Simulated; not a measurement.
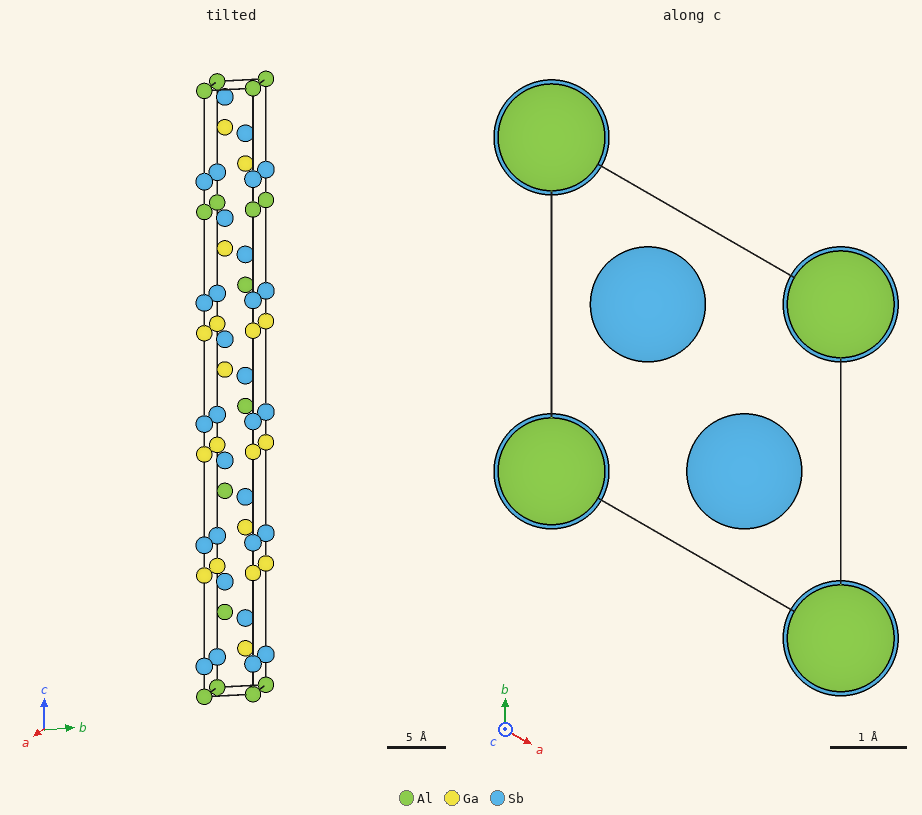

Shown here is a spheres-only view of the crystal, taken slightly off an axis and along the c axis. One conventional unit cell is framed, with atoms on its boundary repeated.

Al₂Ga₃Sb₅, space group R3m (No. 160), a = 4.398 Å, b = 4.398 Å, c = 53.839 Å, α = 90.00°, β = 90.00°, γ = 120.00°. It goes back to a structure type filled with these elements by a generator (whether the compound takes this form wasn't checked). Earlier steps of the study, as a rule a relaxation of our own, may have changed the cell and positions, so they can lie some per cent off the listed ones. An electronic-structure calculation with the program was run on it.

This one geometry was computed with an electronic-structure code (DFT, plane waves, PAW) at three levels of theory: PBEsol, r2SCAN and PBE.

Which level gives the highest pressure at this volume, and what does that say about its equilibrium volume?

Highest: PBE (0.0 GPa), which points to the largest equilibrium volume. Lowest, with the smallest volume: PBEsol (-2.0 GPa) and r2SCAN (-1.6 GPa). Levels within 0.5 GPa of each other can't be told apart.

How does the band gap change with the level of theory?

PBEsol: a gap of 0.06 eV, direct; PBE: a gap of 0.10 eV, direct; r2SCAN: a gap of 0.46 eV, direct.

Collect the results in a table.

| level | cutoff (eV) | k-mesh of the run's cell | gap (eV) | pressure (GPa) |
| --- | --- | --- | --- | --- |
| PBEsol | 420 | 12×12×12 | 0.06 | -2.0 |
| r2SCAN | 500 | 12×12×12 | 0.46 | -1.6 |
| PBE | 420 | 12×12×12 | 0.10 | 0.0 |

Gaps are taken on the k-mesh, the band path or extra points of each run.

Wall times with 10 atoms in the input: PBEsol single point, 6.2 min; PBE single point, 7.1 min; r2SCAN single point, 11 min. They ran on 4 threads of Intel Xeon Platinum 8488C (Sapphire Rapids). Launch command: `dft run input.yaml --threads 4 --pin off --max-ram 8192MiB --backend cpu --events-out ev --progress --plain --runs-dir out`. Each time covers all that its run computed. The hosts were shared, so the times are rough. The program was a development build.
